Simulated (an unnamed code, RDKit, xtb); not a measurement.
# Isomers of CH7NOSSi2, a sample narrowed down, part 2 of 2

A sample of isomers of CH7NOSSi2 is drawn. Aim: find which of them has the lowest free energy at 298.15 K, then its properties. The sample is small against all isomers, and the most stable one of this formula need not be in it.

xtb, the unnamed code and PySCF; isolated molecules. Earlier steps stand in the parts before.

## 6. After refinement

```
label     spin  r2SCAN-D4/def2-SVP (kcal/mol)  PBE-D3(BJ)/def2-SVP, relaxed (kcal/mol)  time
c018d  singlet                            0.0                                      0.0  21 s
c040b  singlet                           15.8                                     16.0  29 s
c240d  singlet                           18.0                                     17.7  28 s
```

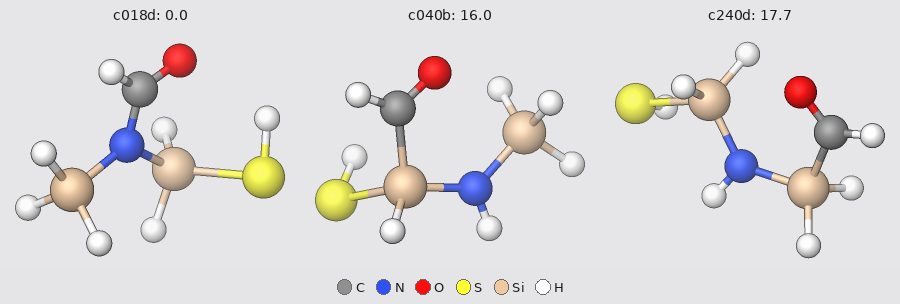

The relaxed structures, with energies at PBE-D3(BJ)/def2-SVP in kcal/mol.

## 7. Are they minima? Harmonic frequencies

The lowest few in one piece go on as finalists. In this search the thermal terms come from GFN2-xTB at its own nearest minimum. The first, c018d:

Contents of start.xyz:

```xyz
13
c018d
C      1.351985     0.784844     1.787693
N      2.125280     0.685566     0.648543
O      0.331343     0.122997     1.954137
S     -0.447256    -0.007106    -1.315220
Si     3.561631     1.697787     0.326454
Si     1.468841    -0.535926    -0.514610
H      1.725237     1.517551     2.554605
H      3.750158     2.565735     1.536768
H      4.765009     0.826325     0.113837
H      3.336934     2.540113    -0.894958
H      1.502793    -1.877314     0.146848
H      2.424472    -0.484390    -1.670846
H     -1.017854    -0.099821    -0.078509
```

Command:

```
$ xtb start.xyz --gfn 2 --ohess tight
```

The program printed (excerpt; [...] marks lines left out):

```text
* xtb version 6.7.1
[...]
          :  # basis functions                  49          :
[...]
          :  # electrons                        36          :
[...]
          :  Hamiltonian                  GFN2-xTB          :
[...]
          :  net charge                          0          :
          :  unpaired electrons                  0          :
[...]
   *** convergence criteria satisfied after 14 iterations ***
[...]
   *** GEOMETRY OPTIMIZATION CONVERGED AFTER 15 ITERATIONS ***
[...]
   *** convergence criteria satisfied after 3 iterations ***
[...]
         ::                     SUMMARY                     ::
         :::::::::::::::::::::::::::::::::::::::::::::::::::::
         :: total energy             -19.494190067946 Eh    ::
         :: gradient norm              0.000231757227 Eh/a0 ::
         :: HOMO-LUMO gap              3.921899560591 eV    ::
         ::.................................................::
         :: SCC energy               -19.663398422852 Eh    ::
         :: -> isotropic ES            0.073027475604 Eh    ::
         :: -> anisotropic ES         -0.001957373725 Eh    ::
         :: -> anisotropic XC         -0.001022368685 Eh    ::
         :: -> dispersion             -0.011688904653 Eh    ::
         :: repulsion energy           0.169208354906 Eh    ::
         :: add. restraining           0.000000000000 Eh    ::
         :: total charge               0.000000000000 e     ::
         :::::::::::::::::::::::::::::::::::::::::::::::::::::
[...]
        18        2.0000           -0.3857557             -10.4969 (HOMO)
        19                         -0.2416286              -6.5750 (LUMO)
[...]
molecular dipole:
                 x           y           z       tot (Debye)
 q only:        1.384       0.298      -0.370
   full:        1.614       0.457       0.387       4.376
molecular quadrupole (traceless):
[...]
          | TOTAL ENERGY              -19.494190067945 Eh   |
          | TOTAL ENTHALPY            -19.408051388809 Eh   |
          | TOTAL FREE ENERGY         -19.453620315158 Eh   |
          | GRADIENT NORM               0.000231761447 Eh/α |
[...]
```

## 8. Zero-point energy and free-energy terms

As xtb prints them, at 298.15 K, with its own treatment of low modes:

```csv
label,SMILES,spin,lowest mode (cm⁻¹),zero-point (kcal/mol),G − E (kcal/mol)
c018d,O=CN([SiH3])[SiH2]S,singlet,61,47.4,25.5
c040b,O=C[Si@@H](S)N[SiH3],singlet,57,47.5,25.2
c240d,O=C[SiH2]N[SiH2]S,singlet,69,47.8,25.7
```

## 9. The final energy

Each finalist gets a single point at CCSD(T)/def2-SVP + MP2/def2-TZVPP - MP2/def2-SVP.

c018d, CCSD(T)/def2-SVP:

Contents of input.yaml:

```yaml
crystal:
  periodic: [false, false, false]
  atoms:
    - {symbol: C, position_ang: [1.351985, 0.784844, 1.787693]}
    - {symbol: "N", position_ang: [2.125280, 0.685566, 0.648543]}
    - {symbol: O, position_ang: [0.331343, 0.122997, 1.954137]}
    - {symbol: S, position_ang: [-0.447256, -0.007106, -1.315220]}
    - {symbol: Si, position_ang: [3.561631, 1.697787, 0.326454]}
    - {symbol: Si, position_ang: [1.468841, -0.535926, -0.514610]}
    - {symbol: H, position_ang: [1.725237, 1.517551, 2.554605]}
    - {symbol: H, position_ang: [3.750158, 2.565735, 1.536768]}
    - {symbol: H, position_ang: [4.765009, 0.826325, 0.113837]}
    - {symbol: H, position_ang: [3.336934, 2.540113, -0.894958]}
    - {symbol: H, position_ang: [1.502793, -1.877314, 0.146848]}
    - {symbol: H, position_ang: [2.424472, -0.484390, -1.670846]}
    - {symbol: H, position_ang: [-1.017854, -0.099821, -0.078509]}
basis:
  gaussian:
    orbitals: def2-SVP
correlation:
  method: ccsd_t
  frozen_orbitals: {O: 1, "N": 1, C: 1, S: 5, Si: 5, H: 0}
```

Command:

```
$ dft run input.yaml --threads 2 --pin off --max-ram 5220MiB --events-out events.jsonl --progress --plain --runs-dir runs
```

The program printed (excerpt; [...] marks lines left out):

```text
Warning: RAYON_NUM_THREADS=2 ignored (pool sized by the plan → 2); use --threads N
Functional definition: HF
  name "HF"
[...]
1269 factors; integrals over basis functions are off by at most 1.2e-3 eV
[...]
mean field -31192.27799128 eV, -1146.2950732942 hartree, gradient 1.2e-6 eV, S^2 0.000000; 0 other end points of the search recorded, 0 dependent functions left out
18 core orbitals not correlated: weight in the atoms' cores, before any rotation towards them, 1.000 or more for the frozen orbitals, at most 0.000 for the correlated occupied ones
reference -31192.27799128 eV, -1146.2950732942 hartree; 18, 18 occupied and 95, 95 virtual orbitals, 1269 factors
second order -21.94928828 eV of doubles, -0.00000000 eV of singles
cycle   1  -22.76258813 eV  change   -8.1e-1 eV  update   1.3e-1
[...]
cycle   9  -23.67711732 eV  change   -2.7e-5 eV  update   3.3e-5
perturbative correction -0.76856902 eV, -0.0282443907 hartree
Total energy: -31216.72367763 eV, -1147.1934356975 hartree
```

It took 8.7 s on 2 threads of Intel Xeon 6975P-C (Granite Rapids), shared host; peak memory 0.83 GiB.

## 10. c018d at MP2/def2-TZVPP

Changes to input.yaml since step 9:

```diff
@@ -1 +1,3 @@
+basis:
+  gaussian: {orbitals: def2-TZVPP}
 crystal:
@@ -16,7 +18,2 @@
     - {symbol: H, position_ang: [-1.017854, -0.099821, -0.078509]}
-basis:
-  gaussian:
-    orbitals: def2-SVP
-correlation:
-  method: ccsd_t
-  frozen_orbitals: {O: 1, "N": 1, C: 1, S: 5, Si: 5, H: 0}
+correlation: {method: mp2, frozen_orbitals: {O: 1, "N": 1, C: 1, S: 5, Si: 5, H: 0}}
```

Command:

```
$ dft run input.yaml --threads 2 --pin off --max-ram 5220MiB --events-out events.jsonl --progress --plain --runs-dir runs
```

The program printed:

```text
Warning: RAYON_NUM_THREADS=2 ignored (pool sized by the plan → 2); use --threads N
Functional definition: HF
  name "HF"
  exchange = exact_x
  correlation = 0
1851 factors; integrals over basis functions are off by at most 1.0e-3 eV
mean field evaluation 1: about -31202.0462 eV, gradient 4.3e1 eV
mean field evaluation 2: about -31202.4477 eV, gradient 4.3e1 eV
mean field evaluation 4: about -31207.0322 eV, gradient 5.4e0 eV
mean field evaluation 8: about -31207.1504 eV, gradient 5.8e-1 eV
mean field evaluation 16: about -31207.1528 eV, gradient 7.9e-6 eV
mean field -31207.15284224 eV, -1146.8417139845 hartree, gradient 7.9e-6 eV, S^2 0.000000; 0 other end points of the search recorded, 0 dependent functions left out
18 core orbitals not correlated: weight in the atoms' cores, before any rotation towards them, 1.000 or more for the frozen orbitals, at most 0.000 for the correlated occupied ones
reference -31207.15284224 eV, -1146.8417139845 hartree; 18, 18 occupied and 281, 281 virtual orbitals, 1851 factors
second order -27.81200111 eV of doubles, -0.00000000 eV of singles
Total energy: -31234.96484336 eV, -1147.8637861737 hartree
```

Run time: 8.1 s. Hardware: 2 threads of Intel Xeon 6975P-C (Granite Rapids), shared host; peak memory 1 GiB.

## 11. c040b at CCSD(T)/def2-SVP

Contents of input.yaml:

```yaml
crystal:
  periodic: [false, false, false]
  atoms:
    - symbol: C
      position_ang: [1.459662, 2.127770, 0.946212]
    - symbol: N
      position_ang: [0.849233, -0.586711, 0.244032]
    - symbol: O
      position_ang: [2.421192, 1.969803, 0.205517]
    - symbol: S
      position_ang: [-1.694525, 1.568694, 0.180832]
    - symbol: Si
      position_ang: [0.112650, 0.751025, 1.060193]
    - symbol: Si
      position_ang: [2.246508, -0.678613, -0.851756]
    - symbol: H
      position_ang: [1.331227, 3.105527, 1.507317]
    - symbol: H
      position_ang: [-0.319738, 0.457494, 2.468896]
    - symbol: H
      position_ang: [-1.114374, 1.772225, -1.036743]
    - symbol: H
      position_ang: [0.324609, -1.466471, 0.284790]
    - symbol: H
      position_ang: [3.570129, -0.534672, -0.160539]
    - symbol: H
      position_ang: [2.162585, -2.085390, -1.392336]
    - symbol: H
      position_ang: [2.153621, 0.264144, -2.017120]
basis:
  gaussian:
    orbitals: def2-SVP
total_charge: 0
correlation:
  method: ccsd_t
  frozen_orbitals: {O: 1, "N": 1, C: 1, S: 5, Si: 5, H: 0}
```

Command:

```
$ dft run input.yaml --threads 2 --pin off --max-ram 5220MiB --events-out events.jsonl --progress --plain --runs-dir runs
```

The program printed (excerpt; [...] marks lines left out):

```text
Warning: RAYON_NUM_THREADS=2 ignored (pool sized by the plan → 2); use --threads N
Functional definition: HF
  name "HF"
[...]
1270 factors; integrals over basis functions are off by at most 1.2e-3 eV
[...]
mean field -31191.60700770 eV, -1146.2704151023 hartree, gradient 2.1e-6 eV, S^2 0.000000; 0 other end points of the search recorded, 0 dependent functions left out
18 core orbitals not correlated: weight in the atoms' cores, before any rotation towards them, 1.000 or more for the frozen orbitals, at most 0.000 for the correlated occupied ones
reference -31191.60700770 eV, -1146.2704151023 hartree; 18, 18 occupied and 95, 95 virtual orbitals, 1270 factors
second order -21.90981023 eV of doubles, -0.00000000 eV of singles
cycle   1  -22.80918714 eV  change   -9.0e-1 eV  update   1.3e-1
[...]
cycle  10  -23.69504790 eV  change    4.2e-5 eV  update   4.4e-5
perturbative correction -0.74212637 eV, -0.0272726411 hartree
Total energy: -31216.04418197 eV, -1147.1684646927 hartree
```

It took 8.1 s on 2 threads of Intel Xeon 6975P-C (Granite Rapids), shared host; peak memory 0.83 GiB.

## 12. Putting it together

Energies in kcal/mol from c018d; G adds the thermal terms to the CCSD(T)/def2-SVP + MP2/def2-TZVPP - MP2/def2-SVP energy. The columns left of the relaxed level are at the tight-binding geometries.

| label | SMILES | spin | GFN2-xTB | HF/STO-3G | r2SCAN-D4/def2-SVP | PBE-D3(BJ)/def2-SVP | HF/def2-SVP | MP2/def2-SVP | CCSD(T)/def2-SVP + MP2/def2-TZVPP - MP2/def2-SVP | G | share at equilibrium | T1 |
| --- | --- | --- | --- | --- | --- | --- | --- | --- | --- | --- | --- | --- |
| c018d | O=CN([SiH3])[SiH2]S | singlet | 0.0 | 0.0 | 0.0 | 0.0 | 0.0 | 0.0 | 0.0 | 0.0 | 100.0 % | 0.015 |
| c040b | O=C[Si@@H](S)N[SiH3] | singlet | 37.8 | 11.5 | 15.8 | 16.0 | 15.5 | 16.4 | 11.9 | 11.7 | < 0.1 % | 0.014 |
| c240d | O=C[SiH2]N[SiH2]S | singlet | 34.1 | 15.9 | 18.0 | 17.7 | 15.8 | 18.1 | 12.9 | 13.2 | < 0.1 % | 0.014 |

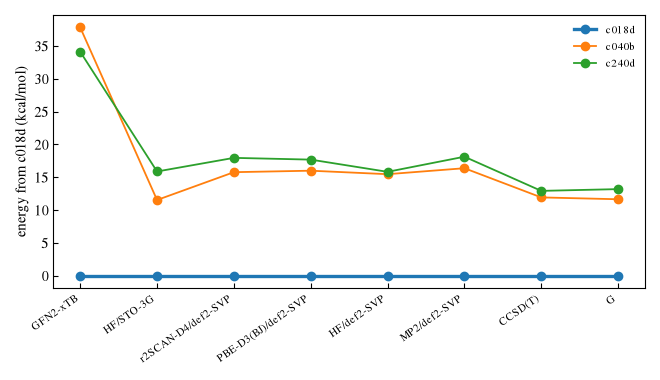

The finalists at each level, measured from c018d.

Lowest found: c018d, `O=CN([SiH3])[SiH2]S`, a singlet. Bond lengths: C1–N2 1.380 Å, C1–O3 1.228 Å, N2–Si5 1.786 Å, N2–Si6 1.810 Å, S4–Si6 2.143 Å, C1–H7 1.124 Å, Si5–H8 1.501 Å, Si5–H9 1.501 Å, Si5–H10 1.501 Å, Si6–H11 1.496 Å, Si6–H12 1.501 Å, S4–H13 1.365 Å. Some angles: C1–N2–Si5 123.9°, C1–N2–Si6 112.1°, Si5–N2–Si6 123.9°, N2–C1–O3 122.6°, N2–Si6–S4 113.4°, N2–C1–H7 115.1°, O3–C1–H7 122.3°, N2–Si5–H8 106.5°, N2–Si5–H9 109.9°, N2–Si5–H10 110.1°.

```xyz
13

C     1.3520    0.7848    1.7877
N     2.1253    0.6856    0.6485
O     0.3313    0.1230    1.9541
S    -0.4473   -0.0071   -1.3152
Si    3.5616    1.6978    0.3265
Si    1.4688   -0.5359   -0.5146
H     1.7252    1.5176    2.5546
H     3.7502    2.5657    1.5368
H     4.7650    0.8263    0.1138
H     3.3369    2.5401   -0.8950
H     1.5028   -1.8773    0.1468
H     2.4245   -0.4844   -1.6708
H    -1.0179   -0.0998   -0.0785
```

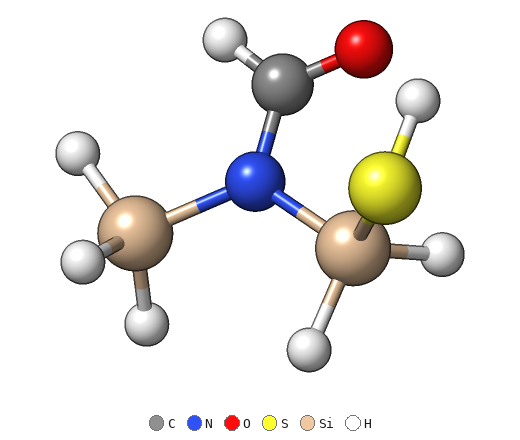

The lowest structure found, seen from a chosen angle (carbon grey, nitrogen blue, oxygen red, sulfur yellow, silicon light orange, hydrogen white).

## 13. Results

The summary covers parts 1 to 2.

| quantity | value |
| --- | --- |
| lowest structure found | O=CN([SiH3])[SiH2]S, singlet |
| next finalist | O=C[Si@@H](S)N[SiH3], singlet, 11.7 kcal/mol higher in G |
| share at equilibrium, among the finalists | 100.0 % |
| funnel | 16 starts, 13 minima at GFN2-xTB, 8 screening runs, 3 relaxed, 3 ranked |

The search ends on `O=CN([SiH3])[SiH2]S`. The margin of 11.7 kcal/mol over the next finalist is beyond the usual error of the last level; it says nothing of structures that weren't ranked. GFN2-xTB, HF/STO-3G, r2SCAN-D4/def2-SVP, PBE-D3(BJ)/def2-SVP, HF/def2-SVP and MP2/def2-SVP already put its bonding pattern lowest among the structures in one piece. 4 minima inside the window were never screened. Lowest found is not proven lowest: the search is finite, and each finalist counts with one conformer. Only 4 drawn patterns were tried, so whole families of isomers are missing, and the result ranks this sample alone. The lowest isomer need not be the one that is made and kept in a bottle, which depends on barriers.
